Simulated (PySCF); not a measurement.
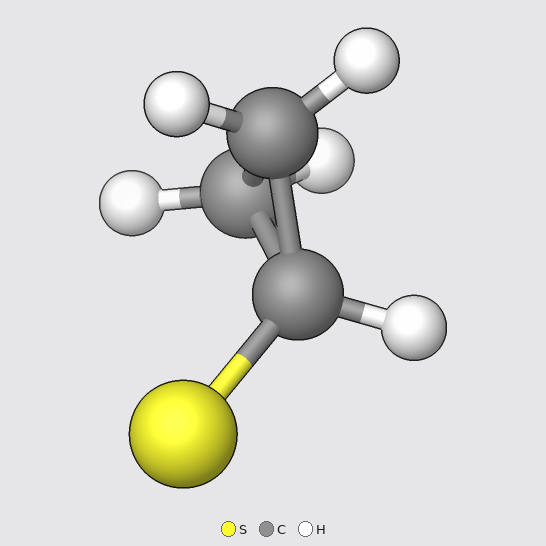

State: charge −1, singlet. The geometry was computed by an optimisation with GFN2-xTB. No frequency run is at hand to confirm it as a minimum. Method: CAM-B3LYP/def2-SVPD, gas phase (PySCF 2.14.0).

**Estimate the HOMO energy (Kohn–Sham orbital).**

−1.11 eV.

**Estimate the mean static polarisability.**

77.3 bohr³.

Time and hardware: the TDDFT CAM-B3LYP/def2-SVPD run behind this (9 atoms in its input) needed 9.6 s of wall time on one thread (processor not recorded).
